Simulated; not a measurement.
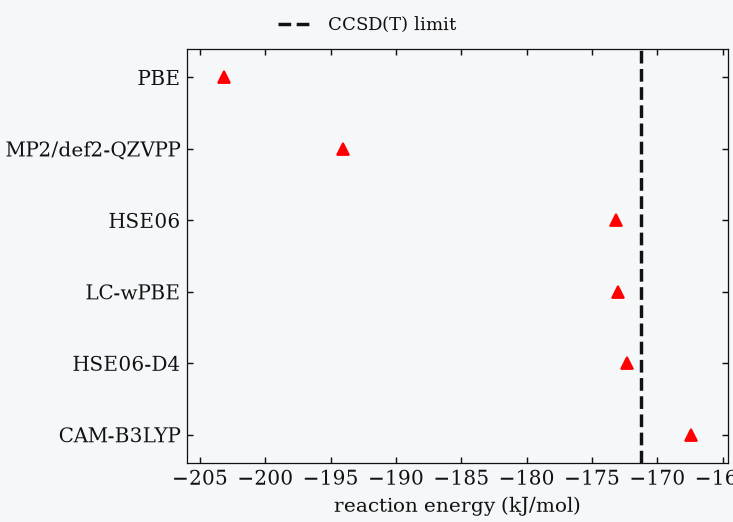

Electronic reaction energy of SiNH₃ClF (N[SiH](F)Cl) + F ([F]) [doublet] → SiNH₂ClF (N[Si](F)Cl) [doublet] + HF (F) (SMILES in brackets) at several levels (functionals in def2-TZVPP unless a basis is named), isolated molecules at PBE0-D4 triple-zeta geometries, minima by their frequencies, no zero-point or thermal terms. The line is frozen-core CCSD(T) at the basis limit (MP2 extrapolated from triple and quadruple zeta, plus CCSD(T) less MP2 in a smaller set). No dispersion term is added to PBE, HSE06, LC-wPBE and CAM-B3LYP. The distance of MP2/def2-QZVPP to the limit includes basis error. The limit lies 13.0 kJ/mol from CCSD(T)/def2-TZVPP, so the line itself is uncertain by a part of that.

> What range do the values span, the line included?

From −203.2 kJ/mol (PBE) to −167.4 kJ/mol (CAM-B3LYP).

> What do zero-point energy and temperature add?

Zero-point change 0.4 kJ/mol; at 298.15 K and 1 bar the CCSD(T) limit plus thermal terms gives an enthalpy of reaction of −168.6 and a free energy of −174.1 kJ/mol (harmonic PBE0-D4 modes, ideal gas).
